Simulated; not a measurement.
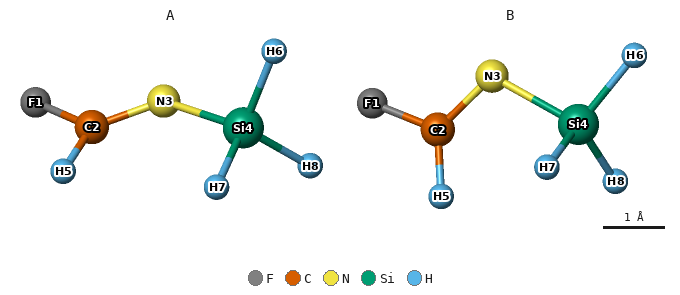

Two geometries of CH$_{4}$FNSi (coarse preliminary run), drawn at one scale. One is the start of a relaxation, the other its converged end. The picture is a ball-and-stick view, seen at a tilt.

Level of theory: RKS PBE-D4/def2-SVP. (force threshold 0.03 eV/Å; at most 200 steps)

Question: Which geometry has the lower energy?

Answer: Structure A is the relaxed one. The start comes from a force field. The energy falls by 30.5 kJ/mol in 17 geometry steps. Largest force component: 3 eV/Å at the start, 0.009 eV/Å at the end. The forces were under the threshold at step 5 (counted from 0), but the run went on from there. H5 moves most after the best rigid fit: 0.97 Å. By element the largest moves are H 0.97 Å, N 0.58 Å, F 0.22 Å, Si 0.13 Å, C 0.11 Å. Some distances before and after: N3–Si4 1.818 → 1.758 Å, C2–N3 1.303 → 1.253 Å, Si4–H7 1.463 → 1.512 Å, Si4–H8 1.454 → 1.500 Å. Among the angles between lasting bonds that change: C2–N3–Si4 111.5° → 126.6°, F1–C2–H5 114.9° → 109.0°, N3–Si4–H7 107.2° → 112.6°. Among other motions, groups turn about N3–Si4 by about 60°. Cost: 16 s on 2 threads of AMD EPYC 9R14, on a shared host.
